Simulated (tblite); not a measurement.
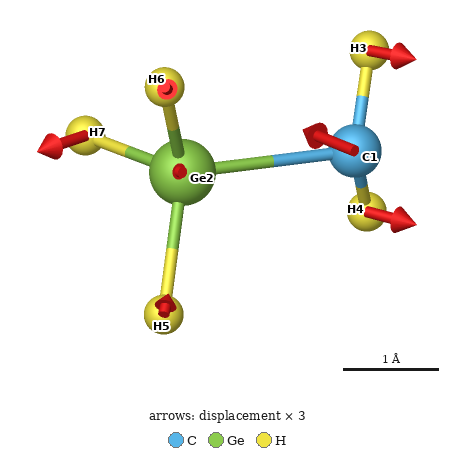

A relaxation of CH5Ge (multiplicity 2). The starting structure is drawn; red arrows show the displacements, magnified 3 times. The two geometries are superimposed by the best rigid fit.

Style: ball-and-stick. Shown at a tilt.

Level of theory: GFN2-xTB geometry optimisation, gas phase (tblite). 

### What happened in the run?

The largest move after the best rigid fit is that of C1, 0.28 Å. Largest moves by element: C 0.28 Å, H 0.24 Å, Ge 0.05 Å. Some distances before and after: Ge2–H5 1.563 → 1.492 Å, C1–Ge2 1.960 → 1.895 Å, Ge2–H6 1.545 → 1.492 Å, Ge2–H7 1.544 → 1.501 Å. Bond angles that change, for instance: Ge2–C1–H3 109.3° → 122.4°, H3–C1–H4 109.4° → 115.1°, H5–Ge2–H7 109.9° → 106.6°. After 26 geometry steps the energy has fallen by 8.56 kcal/mol. The run took 0.05 s on 1 thread of Arm Neoverse V2 (shared host).
